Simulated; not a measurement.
## O on Nb(110): change of the work function

Aim: the work function of Nb(110) at several coverages of O (hollow site), and the dipole that each adsorbate carries.

Program: an electronic-structure code. Level of theory: plane-wave DFT, PBE, built-in PAW. Results are calculated unless marked as measured.

### Step 1. The structure

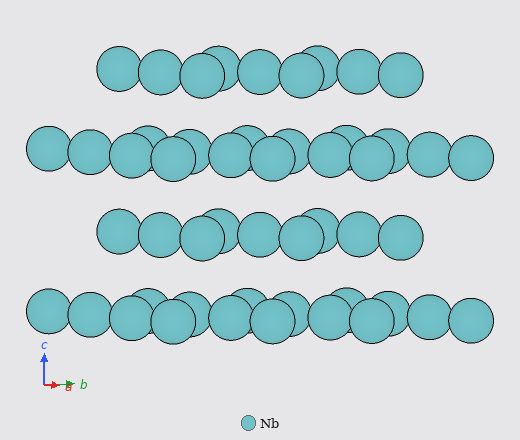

The starting structure, seen from the side, with the c axis up (niobium teal). 3×3×1 cells are drawn. Some periodic images of atoms are drawn too.

The cell holds 4 atoms: 4 Nb. Cell: a = 2.858 Å, b = 2.858 Å, c = 25.000 Å, α = 90.0°, β = 90.0°, γ = 70.5°. Vacuum lies along c.

### Step 2. The clean slab

The bare slab comes first, as the zero from which every change is counted. The two lowest layers are held at bulk places and the upper ones relax. The dipole correction removes the false field that a one-sided slab makes across the periodic vacuum, so each face gets a flat vacuum level of its own.

input.yaml

```yaml
crystal:
  lattice:
    - [2.3334523779, -1.65, 0.0]
    - [2.3334523779, 1.65, 0.0]
    - [0.0, 0.0, 25.0003571337]
  atoms:
    - { symbol: Nb, position: [0.0, 0.0, 0.3599948573] }
    - { symbol: Nb, position: [0.5, 0.5, 0.4533316191] }
    - { symbol: Nb, position: [0.0, 0.0, 0.5466683809] }
    - { symbol: Nb, position: [0.5, 0.5, 0.6400051427] }
kpoints:
  mp_grid: { grid: [12, 12, 1] }
hamiltonian:
  xc: pbe
scf:
  occupations: { method: fermi_dirac, width: 0.1 }
  convergence: { dr2_threshold: 1.0e-08 }
efield:
  axis: 3
  dipole_correction: true
  ramp_position: 0.97
  ramp_width: 0.06
relax:
  f_tol: 0.02
  max_steps: 60
  constraints: [{ sites: [0, 1] }]
output:
  write_potential: true
  write_density: true
  volumetric_format: npy
```

Launch:

```
$ dft run input.yaml --threads 4 --pin off --max-ram 16384MiB --backend cpu --events-out ev --progress --plain --runs-dir out
```

Numbers of over 12 decimals in the logs are rounded to 6 here.

What it wrote:

```text
Engine: dft, aarch64-unknown-linux-gnu
Pseudopotentials: kind: paw
Pseudopotential: Nb, paw, valence charge 13, recommended cutoff 420 eV (normal), Nb.paw
Functional definition: PBE
  parameter kappa = 0.804
  parameter beta = 0.066725
  exchange = pbe_x(kappa = kappa, mu = beta*pi^2/3)
  correlation = pbe_c(beta = beta)
Crystal: 4 atoms, lattice volume = 192.513 Å³
Basis set: ecut = 420 eV, 3769 PW (Γ), exchange–correlation on 40×40×360 points (8 copies of the dense FFT grid, shifted against one another)
Bands: 32, of which v1, the nominal top of the filled ones, is band 26 counted from 1 (25 counted from 0)
Symmetry: 4 space group operations
k-points: 43 of 144
Non-local potential: Nb, projectors of the file, l = 0: 3, l = 1: 2, l = 2: 2, l = 3: 1
PAW form: soft (Blöchl's): semilocal exchange-correlation on the pseudo side does not see the compensation charge
PAW one-centre angular grid: Nb, 590 points (default); XC on 64 Gauss nodes
Initial density: superposition of atomic densities (neutral atoms: chi_scale 0, normalization atom), corrected by the library's trained network
Initial wavefunctions: pseudopotential atomic-orbital guess
Functional: x = pbe(κ = 0.804, μ = 0.219515), c = pbe(β = 0.066725)
SCF iter   1: F=—  HF=-18207.315250 eV  |F-HF|=—  |Δ(HF+E_count)|=         —  Δρ=9.75e-3  dr2=3.31e0  ethr=1.77e-3  p=0.000 e·Å  D=2.85e-14 V/Å  ΔV_dip=-0.00 eV  dr2_dipole=3.46e-7  V_vac-E_F(+/−)=4.87/4.87 eV  ⟨swp⟩=7.8  Hψ=6620  notcnv=0
efield: sawtooth ramp at fractional position 0.9700 (set: `efield.ramp_position`, or a place that a band, a saddle search or an elastic batch's reference lends), width 0.0600; the density the first Hamiltonian is built on has a dipole p = 0.000 e·Å; the dipole correction subtracts the counter field D = 2.85e-14 V/Å, which shifts the + side's vacuum level by -0.00 eV against the − side's; the planar-averaged density in the ramp window peaks in size at 3.8e-6 e/Å³
preconditioner: auto → LDOS  [metal: Δε(μ)=0.022 eV  Ē_g=3.353 eV  σ=0.100 eV  W_gap=0.06  n_scr=16 (ndim 8)  ℏωp=12.0 eV  f_vac=0.550  D(μ)=4.82/eV (n_scr^D=16)  β→1.0]
SCF iter   2: F=—  HF=-18207.212039 eV  |F-HF|=—  |Δ(HF+E_count)|=   1.03e-1  Δρ=3.07e-3  dr2=1.93e-1  ethr=1.77e-3  p=-0.000 e·Å  D=-8.90e-6 V/Å  ΔV_dip=0.00 eV  dr2_dipole=7.29e-7  V_vac-E_F(+/−)=4.49/4.49 eV  ⟨swp⟩=2.1  Hψ=1844  notcnv=0
SCF iter   3: F=—  HF=-18207.208754 eV  |F-HF|=—  |Δ(HF+E_count)|=   3.28e-3  Δρ=5.93e-4  dr2=5.77e-3  ethr=3.70e-4  p=-0.000 e·Å  D=-3.40e-6 V/Å  ΔV_dip=0.00 eV  dr2_dipole=4.10e-8  V_vac-E_F(+/−)=4.55/4.55 eV  ⟨swp⟩=1.2  Hψ=1387  notcnv=0
SCF iter   4: F=—  HF=-18207.208629 eV  |F-HF|=—  |Δ(HF+E_count)|=   1.26e-4  Δρ=1.54e-4  dr2=7.62e-5  ethr=1.11e-5  p=0.000 e·Å  D=1.34e-7 V/Å  ΔV_dip=-0.00 eV  dr2_dipole=3.51e-10  V_vac-E_F(+/−)=4.53/4.53 eV  ⟨swp⟩=2.0  Hψ=1725  notcnv=0
SCF iter   5: F=—  HF=-18207.208643 eV  |F-HF|=—  |Δ(HF+E_count)|=   1.47e-5  Δρ=3.90e-5  dr2=6.01e-6  ethr=1.46e-7  p=0.000 e·Å  D=1.81e-7 V/Å  ΔV_dip=-0.00 eV  dr2_dipole=6.51e-11  V_vac-E_F(+/−)=4.53/4.53 eV  ⟨swp⟩=2.6  Hψ=2386  notcnv=0
SCF iter   6: F=—  HF=-18207.208496 eV  |F-HF|=—  |Δ(HF+E_count)|=   1.47e-4  Δρ=1.47e-5  dr2=2.08e-6  ethr=1.16e-8  p=-0.000 e·Å  D=-1.62e-7 V/Å  ΔV_dip=0.00 eV  dr2_dipole=6.95e-12  V_vac-E_F(+/−)=4.53/4.53 eV  ⟨swp⟩=3.0  Hψ=2770  notcnv=0
SCF iter   7: F=—  HF=-18207.208496 eV  |F-HF|=—  |Δ(HF+E_count)|=   1.30e-7  Δρ=4.32e-6  dr2=5.36e-8  ethr=4.00e-9  p=-0.000 e·Å  D=-7.89e-8 V/Å  ΔV_dip=0.00 eV  dr2_dipole=7.06e-14  V_vac-E_F(+/−)=4.53/4.53 eV  ⟨swp⟩=2.1  Hψ=1842  notcnv=0
SCF iter   8: F=-18207.208496 eV  HF=-18207.208496 eV  |F-HF|=1.09e-8  |Δ(HF+E_count)|=   6.18e-8  Δρ=1.14e-6  dr2=3.94e-9  ethr=1.92e-11  p=-0.000 e·Å  D=-4.82e-8 V/Å  ΔV_dip=0.00 eV  dr2_dipole=6.75e-14  V_vac-E_F(+/−)=4.53/4.53 eV  ⟨swp⟩=10.7  Hψ=10041  notcnv=0
SCF 1 converged in 8 iterations: F = -18207.208496 eV  dr2 = 3.94e-9
  greatest PAW one-centre occupation: 0.998 electrons in one spin orbital (limit 2), on the Nb atom at site 1 (counted from 0), in its partial waves of l = 0
relax step   1: F+E_penalty+E_count = -18207.20849629 eV  Δ(F+E_penalty+E_count) = +0.000e0 eV  max|allowed force component| = 3.894e-1 eV/Å  Δτ_max = 0.0000 Å  (8 SCF iters, accepted)
Initial density: handed on by an earlier stage of this run
Initial wavefunctions: those handed on with the density
iter 1 solved again at ethr=8.91e-4 eV; its pass at ethr=3.10e-3 eV (dr2=4.63e-1 eV) is discarded
SCF iter   1: F=—  HF=-18207.238086 eV  |F-HF|=—  |Δ(HF+E_count)|=         —  Δρ=7.19e-3  dr2=5.38e-1  ethr=8.91e-4  p=0.000 e·Å  D=2.41e-7 V/Å  ΔV_dip=-0.00 eV  dr2_dipole=3.75e-2  V_vac-E_F(+/−)=4.55/4.55 eV  ⟨swp⟩=1.5  Hψ=5041  notcnv=0
efield: sawtooth ramp at fractional position 0.9700 (set: `efield.ramp_position`, or a place that a band, a saddle search or an elastic batch's reference lends), width 0.0600; the density the first Hamiltonian is built on has a dipole p = 0.000 e·Å; the dipole correction subtracts the counter field D = 2.41e-7 V/Å, which shifts the + side's vacuum level by -0.00 eV against the − side's; the planar-averaged density in the ramp window peaks in size at 1.7e-6 e/Å³
eigensolver tolerance schedule calibrated: the retry pair's looser diagonalisation under-reported the residual by θ = 0.14 (0.26/decade); ethr = c·dr2/N_el runs at the constant in force after the calibration composes with the one it found (an armed cap, an earlier calibration), c = 1.5e-2
preconditioner: auto → LDOS  [metal: Δε(μ)=0.018 eV  Ē_g=3.370 eV  σ=0.100 eV  W_gap=0.04  n_scr=16 (ndim 8)  ℏωp=12.0 eV  f_vac=0.554  D(μ)=5.21/eV (n_scr^D=16)  β→1.0]
SCF iter   2: F=—  HF=-18207.209043 eV  |F-HF|=—  |Δ(HF+E_count)|=   2.90e-2  Δρ=3.22e-3  dr2=5.71e-2  ethr=1.58e-4  p=0.007 e·Å  D=6.44e-3 V/Å  ΔV_dip=-0.16 eV  dr2_dipole=5.95e-4  V_vac-E_F(+/−)=4.37/4.53 eV  ⟨swp⟩=3.3  Hψ=2989  notcnv=0
SCF iter   3: F=—  HF=-18207.204924 eV  |F-HF|=—  |Δ(HF+E_count)|=   4.12e-3  Δρ=1.43e-3  dr2=1.52e-2  ethr=1.68e-5  p=0.003 e·Å  D=2.81e-3 V/Å  ΔV_dip=-0.07 eV  dr2_dipole=7.68e-6  V_vac-E_F(+/−)=4.46/4.54 eV  ⟨swp⟩=3.1  Hψ=2994  notcnv=0
SCF iter   4: F=—  HF=-18207.202553 eV  |F-HF|=—  |Δ(HF+E_count)|=   2.37e-3  Δρ=3.42e-4  dr2=7.98e-4  ethr=4.45e-6  p=0.004 e·Å  D=3.39e-3 V/Å  ΔV_dip=-0.08 eV  dr2_dipole=2.67e-7  V_vac-E_F(+/−)=4.44/4.53 eV  ⟨swp⟩=2.6  Hψ=2412  notcnv=0
SCF iter   5: F=—  HF=-18207.202529 eV  |F-HF|=—  |Δ(HF+E_count)|=   2.35e-5  Δρ=9.09e-5  dr2=2.93e-5  ethr=2.34e-7  p=0.004 e·Å  D=3.58e-3 V/Å  ΔV_dip=-0.09 eV  dr2_dipole=4.90e-7  V_vac-E_F(+/−)=4.44/4.53 eV  ⟨swp⟩=3.2  Hψ=2733  notcnv=0
SCF iter   6: F=—  HF=-18207.202389 eV  |F-HF|=—  |Δ(HF+E_count)|=   1.40e-4  Δρ=2.49e-5  dr2=4.44e-6  ethr=8.60e-9  p=0.004 e·Å  D=3.50e-3 V/Å  ΔV_dip=-0.09 eV  dr2_dipole=1.74e-6  V_vac-E_F(+/−)=4.44/4.53 eV  ⟨swp⟩=3.0  Hψ=2702  notcnv=0
SCF iter   7: F=—  HF=-18207.202390 eV  |F-HF|=—  |Δ(HF+E_count)|=   4.75e-7  Δρ=7.49e-6  dr2=1.67e-7  ethr=1.30e-9  p=0.004 e·Å  D=3.50e-3 V/Å  ΔV_dip=-0.09 eV  dr2_dipole=3.59e-9  V_vac-E_F(+/−)=4.44/4.53 eV  ⟨swp⟩=2.7  Hψ=2651  notcnv=0
SCF iter   8: F=-18207.202390 eV  HF=-18207.202390 eV  |F-HF|=1.21e-8  |Δ(HF+E_count)|=   1.49e-7  Δρ=1.97e-6  dr2=9.33e-9  ethr=2.94e-12  p=0.004 e·Å  D=3.48e-3 V/Å  ΔV_dip=-0.09 eV  dr2_dipole=2.89e-9  V_vac-E_F(+/−)=4.44/4.53 eV  ⟨swp⟩=8.0  Hψ=10634  notcnv=0
SCF 2 converged in 8 iterations: F = -18207.202390 eV  dr2 = 9.33e-9
  greatest PAW one-centre occupation: 0.998 electrons in one spin orbital (limit 2), on the Nb atom at site 2 (counted from 0), in its partial waves of l = 0
relax step   2: F+E_penalty+E_count = -18207.20238996 eV  Δ(F+E_penalty+E_count) = +6.106e-3 eV  max|allowed force component| = 5.460e-1 eV/Å  Δτ_max = 0.1121 Å  (8 SCF iters, rejected (line search))
SCF iter   1: F=—  HF=-18207.232312 eV  |F-HF|=—  |Δ(HF+E_count)|=         —  Δρ=3.81e-3  dr2=1.71e-1  ethr=2.81e-3  p=0.004 e·Å  D=3.48e-3 V/Å  ΔV_dip=-0.09 eV  dr2_dipole=1.74e-2  V_vac-E_F(+/−)=4.43/4.51 eV  ⟨swp⟩=3.3  Hψ=2664  notcnv=0
efield: sawtooth ramp at fractional position 0.9700 (set: `efield.ramp_position`, or a place that a band, a saddle search or an elastic batch's reference lends), width 0.0600; the density the first Hamiltonian is built on has a dipole p = 0.004 e·Å; the dipole correction subtracts the counter field D = 3.48e-3 V/Å, which shifts the + side's vacuum level by -0.09 eV against the − side's; the planar-averaged density in the ramp window peaks in size at 6.3e-7 e/Å³
preconditioner: auto → LDOS  [metal: Δε(μ)=0.008 eV  Ē_g=3.319 eV  σ=0.100 eV  W_gap=0.02  n_scr=16 (ndim 8)  ℏωp=12.0 eV  f_vac=0.550  D(μ)=5.23/eV (n_scr^D=16)  β→1.0]
SCF iter   2: F=—  HF=-18207.224856 eV  |F-HF|=—  |Δ(HF+E_count)|=   7.46e-3  Δρ=1.60e-3  dr2=1.23e-2  ethr=3.28e-4  p=0.001 e·Å  D=6.92e-4 V/Å  ΔV_dip=-0.02 eV  dr2_dipole=1.65e-4  V_vac-E_F(+/−)=4.51/4.53 eV  ⟨swp⟩=2.0  Hψ=2164  notcnv=0
SCF iter   3: F=—  HF=-18207.224244 eV  |F-HF|=—  |Δ(HF+E_count)|=   6.13e-4  Δρ=7.77e-4  dr2=4.90e-3  ethr=2.36e-5  p=0.002 e·Å  D=2.17e-3 V/Å  ΔV_dip=-0.05 eV  dr2_dipole=2.59e-4  V_vac-E_F(+/−)=4.47/4.53 eV  ⟨swp⟩=3.0  Hψ=2617  notcnv=0
SCF iter   4: F=—  HF=-18207.223479 eV  |F-HF|=—  |Δ(HF+E_count)|=   7.65e-4  Δρ=1.96e-4  dr2=2.48e-4  ethr=9.42e-6  p=0.002 e·Å  D=1.60e-3 V/Å  ΔV_dip=-0.04 eV  dr2_dipole=3.10e-5  V_vac-E_F(+/−)=4.49/4.53 eV  ⟨swp⟩=2.2  Hψ=1964  notcnv=0
SCF iter   5: F=—  HF=-18207.223472 eV  |F-HF|=—  |Δ(HF+E_count)|=   6.98e-6  Δρ=5.31e-5  dr2=1.59e-5  ethr=4.77e-7  p=0.001 e·Å  D=1.41e-3 V/Å  ΔV_dip=-0.04 eV  dr2_dipole=1.61e-7  V_vac-E_F(+/−)=4.49/4.53 eV  ⟨swp⟩=2.1  Hψ=1981  notcnv=0
SCF iter   6: F=—  HF=-18207.223476 eV  |F-HF|=—  |Δ(HF+E_count)|=   4.05e-6  Δρ=1.30e-5  dr2=6.58e-7  ethr=3.06e-8  p=0.002 e·Å  D=1.41e-3 V/Å  ΔV_dip=-0.04 eV  dr2_dipole=8.08e-8  V_vac-E_F(+/−)=4.49/4.53 eV  ⟨swp⟩=2.4  Hψ=2238  notcnv=0
SCF iter   7: F=—  HF=-18207.223328 eV  |F-HF|=—  |Δ(HF+E_count)|=   1.48e-4  Δρ=4.71e-6  dr2=9.91e-8  ethr=1.27e-9  p=0.001 e·Å  D=1.40e-3 V/Å  ΔV_dip=-0.04 eV  dr2_dipole=1.72e-8  V_vac-E_F(+/−)=4.49/4.53 eV  ⟨swp⟩=3.0  Hψ=2706  notcnv=0
SCF iter   8: F=-18207.223328 eV  HF=-18207.223328 eV  |F-HF|=7.40e-9  |Δ(HF+E_count)|=   5.84e-8  Δρ=1.53e-6  dr2=8.89e-9  ethr=1.92e-11  p=0.001 e·Å  D=1.41e-3 V/Å  ΔV_dip=-0.04 eV  dr2_dipole=7.79e-10  V_vac-E_F(+/−)=4.49/4.53 eV  ⟨swp⟩=8.6  Hψ=10247  notcnv=0
SCF 3 converged in 8 iterations: F = -18207.223328 eV  dr2 = 8.89e-9
relax step   3: F+E_penalty+E_count = -18207.22332794 eV  Δ(F+E_penalty+E_count) = -1.483e-2 eV  max|allowed force component| = 4.453e-3 eV/Å  Δτ_max = 0.0537 Å  (8 SCF iters, accepted)
NSCF: frozen V_eff on 43 k-points
the search or the solves at the SCF's close seem to have found levels that the self-consistency loop had missed (the run counts 1). By its estimate they hold under 1e-12 electrons; where the run keeps them, the occupations were computed again with them
WARN: The output density's exchange-correlation potential varies sharply where the density is thin. Do not read a vacuum level from v_tot or v_xc, or from such a field of the output density. On a cell that repeats whose density bears no net charge and no dipole along the vacuum's axis use v_es (v_loc + v_h of the components); under efield.dipole_correction with no amplitude use v_es + v_field, which holds any externa [...]
SCF converged after 8 iterations
Free energy (F): -18207.223328 eV
Harris-Foulkes:  -18207.223328 eV  (|F-HF|=7.40e-9)
Internal energy: -18207.049194 eV  (E = F + TS)
E sigma→0 (E₀):  -18207.136261 eV
Entropy (-TS):   -0.174134 eV (-43.533 meV/atom)
Fermi energy:    4.006922 eV
Dipole field:    D = 0.001448 V/Å  (p = 0.001540 e·Å, saw-weighted, corrected)
Work function:   Φ+ = 4.4924 eV   Φ− = 4.5286 eV
Levels:          The Fermi level and band energies are counted from a zero that moves with the ramp; work functions are not
--- Per-component energies (eV) ---
  E_band       = -991.310328
  E_kinetic    = 1574.965990
  E_local      = -56308.310229  (includes V_loc(G=0)·N_el)
  E_nonlocal   = 481.684187
  E_hartree    = 27269.689687
  E_xc         = -699.311284
  E_vxc        = -847.940007  (∫ρ·V_xc dr)
  E_paw        = -12294.007992  (= ΣΔE_a)
  E_vpaw       = -431.089472  (= ΣTr[D̂ρ^β])
  E_aug_tail   = 0.000027  (compensation charges beyond the density's cutoff)
  E_efield     = 0.000001  (sawtooth field / dipole correction)
  E_vefield    = 0.000464  (∫n·V_field dr)
  E_ewald      = 21768.240419
  E_smearing   = -0.174134  (= −TS)
  E_closure    = -0.000000  (closes the sum)
  Σ components = -18207.223328   (vs F -18207.223328, Δ=0.00e0)
--- Forces (eV/Å), atoms counted from 1 ---
  atom   1  Nb     0.00000000     0.00000000     0.34062080
  atom   2  Nb     0.00000000     0.00000000    -0.33312820
  atom   3  Nb     0.00000000     0.00000000    -0.00306116
  atom   4  Nb     0.00000000     0.00000000    -0.00445260
  max |Σ_I F_I| component: 2.12e-5 eV/Å
--- Band table (eV; the first three rows and the last of 43) ---
  k-point 0: bands = [... 22 lower, 3.4466, 3.5123, 3.6764, 4.0611, 4.1727, 4.6389, 4.6520, 5.6784, ... 2 higher]
  k-point 1: bands = [... 22 lower, 3.4048, 3.4548, 3.6401, 4.0028, 4.2565, 4.3791, 4.7400, 5.2644, ... 2 higher]
  k-point 2: bands = [... 22 lower, 3.1785, 3.3530, 3.5747, 3.7357, 3.8698, 4.4583, 4.7888, 5.0334, ... 2 higher]
  k-point 42: bands = [... 22 lower, 2.6735, 3.3174, 3.8761, 5.5518, 5.7661, 6.0386, 6.2753, 6.6835, ... 2 higher]
--- Relaxed structure (3 steps of the walk, 2 accepted, 0 SCFs on fresh bases) ---
  F+E_penalty+E_count = -18207.22332794 eV   max|allowed force component| = 4.453e-3 eV/Å
  atoms:
    - { symbol: Nb, position: [0.0, 0.0, 0.359995] }
    - { symbol: Nb, position: [0.5, 0.5, 0.4533316191] }
    - { symbol: Nb, position: [0.0, 0.0, 0.547835] }
    - { symbol: Nb, position: [0.5, 0.5, 0.637856] }
```

Elapsed: 18 s, on 4 threads of Arm Neoverse V1, shared host; peak memory 0.56 GiB; 72 s of CPU time.

Step by step:

| step | energy less that of the first step (eV) | largest force component (eV/Å) |
| --- | --- | --- |
| 1 | 0.0000 | 0.3894 |
| 2 | 0.0061 | 0.5460 |
| 3 | -0.0148 | 0.0045 |

Relaxation step 2 was tried and not accepted.

The run keeps the 4 symmetry operations that it works with, so distortions that break them were not tested.

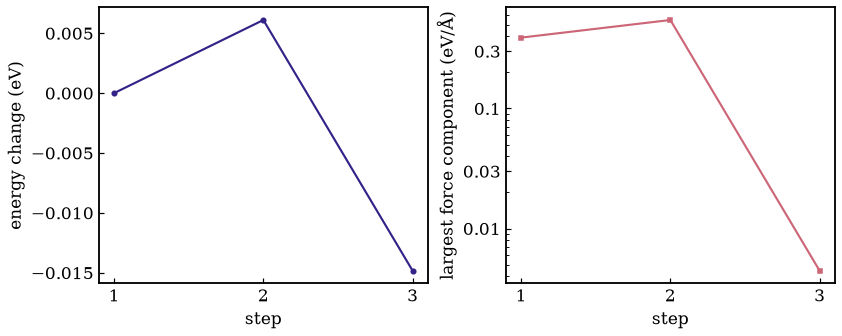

Energy and largest force along the relaxation.

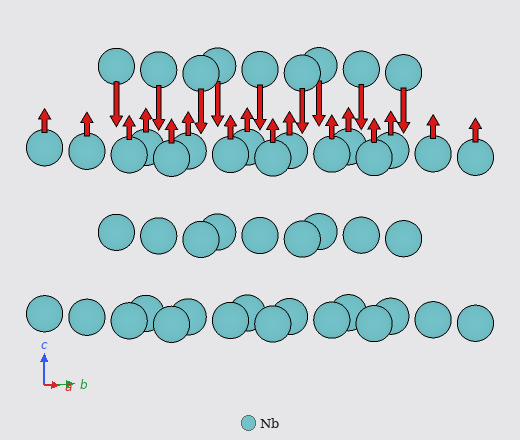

Displacements in the relaxation, exaggerated; the longest in the cell stands for 0.05 Å. 3×3×1 cells are drawn. Some periodic images of atoms are drawn too.

The atoms that moved most (Å):

| atom | dx | dy | dz | length |
| --- | --- | --- | --- | --- |
| Nb4 | 0.000 | 0.000 | -0.054 | 0.054 |
| Nb3 | 0.000 | 0.000 | 0.029 | 0.029 |

Final coordinates:

```cif
data_structure
_symmetry_space_group_name_H-M 'P 1'
_symmetry_Int_Tables_number 1
_cell_length_a 2.8579
_cell_length_b 2.8579
_cell_length_c 25.0004
_cell_angle_alpha 90.000
_cell_angle_beta 90.000
_cell_angle_gamma 70.529
_cell_volume 192.51
loop_
_atom_site_label
_atom_site_type_symbol
_atom_site_fract_x
_atom_site_fract_y
_atom_site_fract_z
_atom_site_occupancy
Nb1 Nb 0.00000 0.00000 0.35999 1
Nb2 Nb 0.50000 0.50000 0.45333 1
Nb3 Nb 0.00000 0.00000 0.54784 1
Nb4 Nb 0.50000 0.50000 0.63786 1
```

This step gave:

```yaml
energy_at_zero_smearing: -18207.1363 eV
work_function_upper_face: 4.492 eV
work_function_lower_face: 4.529 eV
dipole_along_the_normal: 0.001540 e·Å
step_between_the_vacuum_levels: -0.03620 eV
```

Running mean over 2.333 Å of the planar mean; the ramp of the sawtooth is left out. Electron's electrostatic potential energy less the Fermi level against z:

| z (Å) | electron's electrostatic potential energy less the Fermi level (eV) |
| --- | --- |
| 4 | 4.53 |
| 6 | 4.34 |
| 8 | -5.88 |
| 10 | -11.0 |
| 12 | -10.8 |
| 14 | -11.2 |
| 16 | -11.1 |
| 18 | 2.95 |
| 20 | 4.48 |

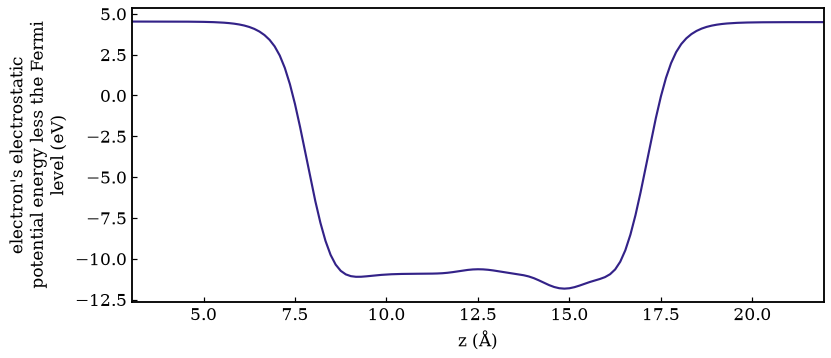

Electron's electrostatic potential energy less the Fermi level, plotted against z.

The relaxation took 3 steps and lowered the energy by 0.015 eV; the largest force on the free atoms ends at 0.0045 eV/Å.

The work function of the upper face is 4.49 eV.

(Continued in part 2 of 4.)

[Logs are printed without paths, hosts, clocks, repeated set-up lines and the standing remarks that a program may print on its own settings, such as how far it seeks lower states.]

[Hosts, paths, dates, database ids (printed as entryN), source tags and the programs' standing remarks are cut or masked in the printed files.]

[Maps of the electrostatic potential energy from the program leave out the sawtooth potential of an applied field or a dipole correction, so their vacuum need not be flat; planar profiles and work functions include it.]
